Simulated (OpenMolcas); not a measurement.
# A workflow on [NH2]− (SMILES [NH2-])

Wanted: a series of 9 runs (HF/6-31G, CASSCF(8,6)/6-31G, CASPT2(8,6)/6-31G, CASPT2[IPEA 0](8,6)/6-31G, SC-NEVPT2(8,6)/6-31G, PC-NEVPT2(8,6)/6-31G, MC-PDFT[tPBE](8,6)/6-31G, MRCI(8,6)/6-31G, and more) of [NH2]−. 

The calculation is run with OpenMolcas 26.06.

**1. Starting point**

The species is [NH2]− (3 atoms), meant as a singlet with charge -1. As SMILES, `[NH2-]`. The N1–H3 distance was set to 1.541 Å, away from the relaxed value. At this shape a bond of the SMILES string is far longer than usual.

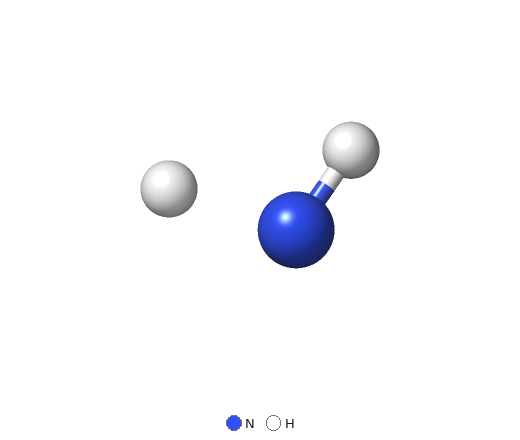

Viewed from a chosen angle; nitrogen blue, hydrogen white.

**2. A single-point energy at HF/6-31G (run 1)**

step1.input reads:

```
>>> EXPORT MOLCAS_PRINT=2
&gateway
baslib
$CurrDir
basisset
N.6-31G....
N1 0.747142 -0.005404 0.415395 angstrom
End of Basis
basisset
H.6-31G....
H2 0.530442 0.998796 0.402695 angstrom
H3 -0.467700 -0.598200 -0.324700 angstrom
End of Basis
&seward
&scf
charge
-1
prorbitals
1 1
```

The basis set 6-31G is read from a file made from the Basis Set Exchange's data (not shown).

Started as:

```sh
$ export MOLCAS_MEM=1860
$ pymolcas step1.input > step1.log
```

Output:

```text
--- Start Module: gateway ---
[...]
--- Stop Module: gateway /rc=_RC_ALL_IS_WELL_ ---
--- Start Module: seward ---
[...]
      Basis functions           13
--- Stop Module: seward /rc=_RC_ALL_IS_WELL_ ---
--- Start Module: scf ---
[...]
       Convergence after  15 Iterations
[...]
::    Total SCF energy                                -55.3955039721
[...]
      Total spin, S                                     0.0000000000
[...]
      Total electronic charge=   10.000000
      Total            charge=   -1.000000
[...]
      Dipole Moment (debye):
      Origin of the operator (angstrom)=    0.6571    0.0205    0.3680
                   X=  5.3439E-01               Y=  1.9309E+00               Z=  5.0510E-01           Total=  2.0662E+00
      Center of Charge (angstrom)
[...]
--- Stop Module: scf /rc=_RC_ALL_IS_WELL_ ---
[...]
```

It took 1.7 s on 1 thread of Arm Neoverse V1, shared host; peak memory 0.37 GiB.

**3. A single-point energy at CASSCF(8,6)/6-31G (run 2)**

step2.inp reads:

```
* H2N CASSCF
>>> EXPORT MOLCAS_PRINT=2

&gateway
  baslib=$CurrDir
  basisset
  N.6-31G....
  N1 0.747142 -0.005404 0.415395 angstrom
  End of Basis
  basisset
  H.6-31G....
  H2 0.530442 0.998796 0.402695 angstrom
  H3 -0.467700 -0.598200 -0.324700 angstrom
  End of Basis

&seward

&rasscf
  fileorb=$CurrDir/step1.ScfOrb
  spin=1
  nactel=8 0 0
  inactive=1
  ras2=6
  orblisting=Nothing
  orbappear=Compact
```

The basis set 6-31G is read from a file made from the Basis Set Exchange's data (not shown).

Started as:

```sh
$ export MOLCAS_MEM=1860
$ pymolcas step2.inp > step2.log
```

Output:

```text
--- Start Module: gateway ---
[...]
--- Stop Module: gateway /rc=_RC_ALL_IS_WELL_ ---
--- Start Module: seward ---
[...]
      Basis functions           13
--- Stop Module: seward /rc=_RC_ALL_IS_WELL_ ---
--- Start Module: rasscf ---
[...]
      Number of active orbitals                  6
[...]
      Spin quantum number                      0.0
[...]
      Active orbitals                            6
[...]
      Number of CSFs                           105
[...]
      Number of root(s) required                 1
[...]
      Convergence after 12 iterations
[...]
      printout of CI-coefficients larger than  0.05 for root  1
      energy=     -55.461319
      conf/sym  111111     Coeff  Weight
             1  222200  -0.96643 0.93399
            31  220220   0.21752 0.04732
            52  202202   0.10568 0.01117
      Natural orbitals and occupation numbers for root  1
      sym 1:   1.995537   1.972637   1.900331   1.997802   0.104699   0.028993
      ************************************************************************************************************************
      *                                                    Final results                                                     *
[...]
::    RASSCF root number  1 Total energy:    -55.46131938
[...]
      Total electronic charge=   10.000000
      Total            charge=   -1.000000
[...]
      Dipole Moment (debye):
      Origin of the operator (angstrom)=    0.6571    0.0205    0.3680
                   X=  1.7864E-01               Y=  1.5370E+00               Z=  2.6468E-01           Total=  1.5698E+00
      Center of Charge (angstrom)
[...]
--- Stop Module: rasscf /rc=_RC_ALL_IS_WELL_ ---
[...]
```

Wall time 1.9 s (1 thread of Arm Neoverse V1, shared host); peak memory 0.37 GiB.

Runs 3 to 8 aren't shown in full; the table further down has their settings and results.

**4. A single-point energy at MRACPF(8,6)/6-31G (run 9)**

step9.inp reads:

```
>>> EXPORT MOLCAS_PRINT=2

&GATEWAY
 BasLib=$CurrDir
 BasisSet
 N.6-31G....
 N1 0.747142 -0.005404 0.415395 angstrom
 End of Basis
 BasisSet
 H.6-31G....
 H2 0.530442 0.998796 0.402695 angstrom
 H3 -0.467700 -0.598200 -0.324700 angstrom
 End of Basis

&SEWARD

&RASSCF
 FileOrb=$CurrDir/step2.RasOrb
 Spin=1
 Nactel=8 0 0
 Inactive=1
 Ras2=6
 OrbListing=Nothing
 OrbAppear=Compact

&MOTRA
 LumOrb
 Frozen=1

&GUGA
 Electrons=8
 Spin=1
 Inactive=0
 Active=6
 CIAll=1

&MRCI
 ACPF
```

The basis set 6-31G is read from a file made from the Basis Set Exchange's data (not shown).

Started as:

```sh
$ export MOLCAS_MEM=1860
$ pymolcas step9.inp > step9.log
```

Output:

```text
--- Start Module: gateway ---
[...]
--- Stop Module: gateway /rc=_RC_ALL_IS_WELL_ ---
[...]
      Basis functions           13
[...]
      Number of active orbitals                  6
[...]
      Spin quantum number                      0.0
[...]
      Active orbitals                            6
[...]
      Number of CSFs                           105
[...]
      Number of root(s) required                 1
[...]
      Convergence after  4 iterations
[...]
      printout of CI-coefficients larger than  0.05 for root  1
      energy=     -55.461319
      conf/sym  111111     Coeff  Weight
             1  222200  -0.96643 0.93399
            31  220220   0.21752 0.04732
            52  202202   0.10568 0.01117
      Natural orbitals and occupation numbers for root  1
      sym 1:   1.995537   1.972637   1.900331   1.997802   0.104699   0.028993
      ************************************************************************************************************************
      *                                                    Final results                                                     *
[...]
::    RASSCF root number  1 Total energy:    -55.46131938
[...]
      Dipole Moment (debye):
      Origin of the operator (angstrom)=    0.6571    0.0205    0.3680
                   X=  1.7863E-01               Y=  1.5370E+00               Z=  2.6468E-01           Total=  1.5698E+00
      Center of Charge (angstrom)
[...]
      *** WARNING: Default frozen orbitals is overwritten by user input.
      *** Default values:   1
[...]
--- Start Module: guga ---
[...]
--- Stop Module: guga /rc=_RC_ALL_IS_WELL_ ---
--- Start Module: mrci ---
[...]
       USE THE DEFAULT ACPF G-VALUE GFAC=  0.25000000000000000
[...]
    MR ACPF CALCULATION.
[...]
            REFERENCE CI ENERGY:   -55.46131938
[...]
        ACPF CORRELATION ENERGY:    -0.07546270
                    ACPF ENERGY:   -55.53678207
[...]
      Total electronic charge=   10.000000
      Total            charge=   -1.000000
[...]
  ACPF State   1     Total energy:    -55.53678207
[...]
--- Stop Module: mrci /rc=_RC_ALL_IS_WELL_ ---
[...]
```

Run time: 2.1 s. Hardware: 1 thread of Arm Neoverse V1, shared host; peak memory 0.37 GiB.

**5. The series**

```csv
run,level,active rule,inactive,energy (Eh),wall time
1,HF/6-31G,–,–,-55.395504,1.7 s
2,"CASSCF(8,6)/6-31G",full valence,1,-55.461319,1.9 s
3,"CASPT2(8,6)/6-31G",full valence,1,-55.527817,1.8 s
4,"CASPT2[IPEA 0](8,6)/6-31G",full valence,1,-55.528444,1.8 s
5,"SC-NEVPT2(8,6)/6-31G",full valence,1,-55.523187,1.9 s
6,"PC-NEVPT2(8,6)/6-31G",full valence,1,-55.524840,1.8 s
7,"MC-PDFT[tPBE](8,6)/6-31G",full valence,1,-55.691468,1.9 s
8,"MRCI(8,6)/6-31G",full valence,1,-55.535089,2.1 s
9,"MRACPF(8,6)/6-31G",full valence,1,-55.536782,2.1 s
```

**6. What came out**

| quantity | value |
| --- | --- |
| run 9, MRACPF(8,6)/6-31G: total energy | -55.53678 Eh |

Below the HF energy at the same shape and in the same basis (6-31G): CASSCF(8,6) -65.8 mEh; CASPT2(8,6) -132.3 mEh; CASPT2[IPEA 0](8,6) -132.9 mEh; SC-NEVPT2(8,6) -127.7 mEh; PC-NEVPT2(8,6) -129.3 mEh; MRCI(8,6) -139.6 mEh. Active-space methods hold only the correlation inside their space unless a perturbation or CI step follows. All runs together took 17 s, the longest 2.1 s.
